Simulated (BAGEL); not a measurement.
# AlH3 (SMILES [H][Al]([H])[H]) at 6 levels

Wanted: a comparison of 6 runs (HF/STO-3G, HF/cc-pVTZ, B3LYP/6-31G*, PBE0/6-31G**, PBE0/def2-SVP, CIS/6-31G*) of AlH3. 

The calculation is run with BAGEL 1.2.2.

9 further runs of the same task are left out: 5 that didn't finish, 4 set aside as unsound or not needed.

### Step 1. Starting point

The species is AlH3 (4 atoms), meant as a singlet with charge 0. As SMILES, `[H][Al]([H])[H]`. Geometry: a GFN2-xTB relaxation, a rough one for these elements and not checked as a minimum.

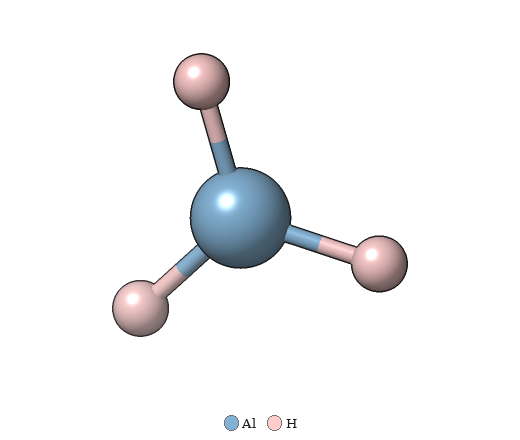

The structure, seen from a chosen angle (aluminium light blue, hydrogen pink).

### Step 2. A single-point energy at HF/STO-3G (run 1)

The input, input.json:

```json
{ "bagel": [

{
  "title": "molecule",
  "basis": "sto-3g",
  "df_basis": "qzvpp-jkfit",
  "angstrom": true,
  "geometry": [
    { "atom": "Al", "xyz": [      -0.000010,      -0.000020,       0.000020 ] },
    { "atom": "H", "xyz": [       1.552650,      -0.030520,       0.014610 ] },
    { "atom": "H", "xyz": [      -0.749810,       1.359840,      -0.019120 ] },
    { "atom": "H", "xyz": [      -0.802830,      -1.329300,       0.004480 ] }
  ]
},

{
  "title": "hf",
  "df": false
},

{
  "title": "print",
  "file": "orbitals.molden",
  "orbitals": true
}

]}
```

Run with:

```bash
$ BAGEL_NUM_THREADS=1 BAGEL input.json > input.out
```

Log:

```text
* using 1 threads per process

  ===============================================================
  ===============================================================

  *** Geometry ***

  { "atom" : "Al", "xyz" : [     -0.000019,     -0.000038,      0.000038 ] },
  { "atom" : "H", "xyz" : [      2.934083,     -0.057674,      0.027609 ] },
  { "atom" : "H", "xyz" : [     -1.416936,      2.569725,     -0.036132 ] },
  { "atom" : "H", "xyz" : [     -1.517129,     -2.512013,      0.008466 ] },

  Number of auxiliary basis functions:      182

  Since a DF basis is specified, we compute 2- and 3-index integrals:
    o Being stored without compression. Storage requirement is 0.000 GB

  Number of basis functions:       12
  Number of electrons      :       16

    * METHOD: MOLECULE                             0.02

  *** RHF ***

  === Nuclear Repulsion ===
    13.8794596461

      * DIIS with orbital gradients will be used.

  === RHF iteration (sto-3g) ===
      0       -240.69965521          0.01717469           0.00
      1       -240.71955121          0.00355890           0.00
      2       -240.72052532          0.00069696           0.00
      3       -240.72056755          0.00003042           0.00
      4       -240.72056759          0.00000076           0.00
      5       -240.72056759          0.00000009           0.00
      6       -240.72056759          0.00000001           0.00
    * SCF iteration converged.

    * Permanent dipole moment:
           (    0.000012,     0.000050,    -0.000069) a.u.

    * METHOD: HF                                   0.04

    * METHOD: PRINT                                0.00

  ===============================================================
```

Run time: 0.38 s. Hardware: 1 thread of Intel Xeon 6975P-C (Granite Rapids), shared host.

### Step 3. The energy at HF/cc-pVTZ (run 2)

The input, job.json:

```json
{ "bagel" : [

{
  "title" : "molecule",
  "basis" : "cc-pvtz.json",
  "df_basis" : "qzvpp-jkfit",
  "angstrom" : true,
  "geometry" : [
    { "atom" : "Al", "xyz" : [   -0.000010,   -0.000020,    0.000020 ] },
    { "atom" : "H", "xyz" : [    1.552650,   -0.030520,    0.014610 ] },
    { "atom" : "H", "xyz" : [   -0.749810,    1.359840,   -0.019120 ] },
    { "atom" : "H", "xyz" : [   -0.802830,   -1.329300,    0.004480 ] }
  ]
},
{
  "title" : "hf",
  "df" : false
},
{
  "title" : "print",
  "file" : "orbitals.molden",
  "orbitals" : true
}

]}
```

The basis set cc-pVTZ is read from a file made from the Basis Set Exchange's data (not shown).

Run with:

```bash
$ BAGEL_NUM_THREADS=1 BAGEL job.json > job.out
```

Log:

```text
* using 1 threads per process

  ===============================================================
  ===============================================================

  *** Geometry ***

  { "atom" : "Al", "xyz" : [     -0.000019,     -0.000038,      0.000038 ] },
  { "atom" : "H", "xyz" : [      2.934083,     -0.057674,      0.027609 ] },
  { "atom" : "H", "xyz" : [     -1.416936,      2.569725,     -0.036132 ] },
  { "atom" : "H", "xyz" : [     -1.517129,     -2.512013,      0.008466 ] },

  Number of auxiliary basis functions:      182

  Since a DF basis is specified, we compute 2- and 3-index integrals:
    o Being stored without compression. Storage requirement is 0.008 GB

  Number of basis functions:       76
  Number of electrons      :       16

    * METHOD: MOLECULE                             0.03

  *** RHF ***

  === Nuclear Repulsion ===
    13.8794596461

      * DIIS with orbital gradients will be used.

  === RHF iteration (cc-pvtz.json) ===
      0       -241.47754331          0.01399598           0.17
      1       -243.58923129          0.01349741           0.17
      2       -243.62871067          0.00685439           0.17
      3       -243.64336296          0.00076950           0.17
      4       -243.64360809          0.00008098           0.18
      5       -243.64361108          0.00001389           0.17
      6       -243.64361117          0.00000243           0.17
      7       -243.64361118          0.00000065           0.16
      8       -243.64361118          0.00000012           0.16
      9       -243.64361118          0.00000002           0.16
     10       -243.64361118          0.00000000           0.15
    * SCF iteration converged.

    * Permanent dipole moment:
           (    0.000036,     0.000066,    -0.000063) a.u.

    * METHOD: HF                                   1.94

    * METHOD: PRINT                                0.01

  ===============================================================
```

Wall time 2.3 s (1 thread of Intel Xeon 6975P-C (Granite Rapids), shared host).

Runs 3 to 5 aren't shown in full; the table further down has their settings and results.

### Step 4. The vertical excitations at CIS/6-31G(d) (density fitting with svp-jkfit, spherical functions) (run 6)

The input, cis.json:

```json
{ "bagel" : [

{
  "title" : "molecule",
  "basis" : "6-31gs.json",
  "df_basis" : "svp-jkfit",
  "geometry" : [
    { "atom" : "Al", "xyz" : [ -0.00001890, -0.00003779,  0.00003779 ] },
    { "atom" : "H", "xyz" : [  2.93408327, -0.05767444,  0.02760890 ] },
    { "atom" : "H", "xyz" : [ -1.41693555,  2.56972517, -0.03613156 ] },
    { "atom" : "H", "xyz" : [ -1.51712882, -2.51201294,  0.00846597 ] }
  ]
},
{ "title" : "hf", "thresh" : 1.0e-10 },
{ "title" : "cis", "nstate" : 2 }

]}
```

The basis set 6-31G* is read from a file made from the Basis Set Exchange's data (not shown).

Run with:

```bash
$ BAGEL_NUM_THREADS=1 BAGEL cis.json > cis.out
```

Log:

```text
* using 1 threads per process

  ===============================================================
  ===============================================================

  *** Geometry ***

  { "atom" : "Al", "xyz" : [     -0.000019,     -0.000038,      0.000038 ] },
  { "atom" : "H", "xyz" : [      2.934083,     -0.057674,      0.027609 ] },
  { "atom" : "H", "xyz" : [     -1.416936,      2.569725,     -0.036132 ] },
  { "atom" : "H", "xyz" : [     -1.517129,     -2.512013,      0.008466 ] },

  Number of auxiliary basis functions:      182

  Since a DF basis is specified, we compute 2- and 3-index integrals:
    o Being stored without compression. Storage requirement is 0.001 GB

  Number of basis functions:       24
  Number of electrons      :       16

    * METHOD: MOLECULE                             0.02

  *** RHF ***

  === Nuclear Repulsion ===
    13.8794596498

      * DIIS with orbital gradients will be used.

  === RHF iteration (6-31gs.json) ===
      0       -243.60008651          0.01056248           0.00
      1       -243.61355264          0.00288166           0.00
      2       -243.61465207          0.00016528           0.00
      3       -243.61465481          0.00001592           0.00
      4       -243.61465483          0.00000273           0.00
      5       -243.61465483          0.00000021           0.00
      6       -243.61465483          0.00000002           0.00
      7       -243.61465483          0.00000000           0.00
      8       -243.61465483          0.00000000           0.00
      9       -243.61465483          0.00000000           0.00
    * SCF iteration converged.

    * Permanent dipole moment:
           (    0.000036,     0.000068,    -0.000066) a.u.

    * METHOD: HF                                   0.03

  === CIS iteration ===

        0     0     0.24571735     0.00479969      0.00
        0     1     0.24572446     0.00479984      0.00

        1     0     0.23569435     0.00023596      0.00
        1     1     0.23570074     0.00023597      0.00

        2     0     0.23569047     0.00002085      0.00
        2     1     0.23569686     0.00002084      0.00

        3     0     0.23569043     0.00000159      0.00
        3     1     0.23569682     0.00000159      0.00

        4     0     0.23569043     0.00000032      0.00
        4     1     0.23569682     0.00000032      0.00

    * CIS converged

    * Permanent dipole moment: Transition 0 -> 0
           (   -0.000013,     0.000009,     0.000014) a.u.

    * Permanent dipole moment: Transition 0 -> 1
           (   -0.000009,    -0.000012,     0.000061) a.u.

    * METHOD: CIS                                  0.00

  ===============================================================
```

Wall time 0.32 s (1 thread of Intel Xeon 6975P-C (Granite Rapids), shared host).

The roots found:

```csv
excited state,energy (eV),strength
1,6.413,0.0000
2,6.414,0.0000
```

### Step 5. All runs side by side

```csv
run,level,integral approximation,task,energy (Eh),dipole moment (D),wall time
1,HF/STO-3G,none,energy,-240.720568,0.00,0.38 s
2,HF/cc-pVTZ,none,energy,-243.643611,0.00,2.3 s
3,"B3LYP/6-31G* (density fitting with qzvpp-jkfit, spherical functions)",qzvpp-jkfit,gradient,-244.202166,0.00,1.1 s
4,"PBE0/6-31G** (density fitting with qzvpp-jkfit, spherical functions)",qzvpp-jkfit,gradient,-244.053052,0.00,1.2 s
5,PBE0/def2-SVP (density fitting with qzvpp-jkfit),qzvpp-jkfit,gradient,-243.991039,0.00,1.2 s
6,"CIS/6-31G* (density fitting with svp-jkfit, spherical functions)",svp-jkfit,excited,-243.614655,–,0.32 s
```

### Step 6. Outcome

| quantity | value |
| --- | --- |
| run 6: ground-state or mean-field energy | -243.61465 Eh |
| run 6: lowest excitation energy | 6.41 eV |

**Reading.** Totals of different functionals can't be ranked against each other. In run 1 the basis is minimal, so the values are rough. All runs together took 6.5 s, the longest 2.3 s.
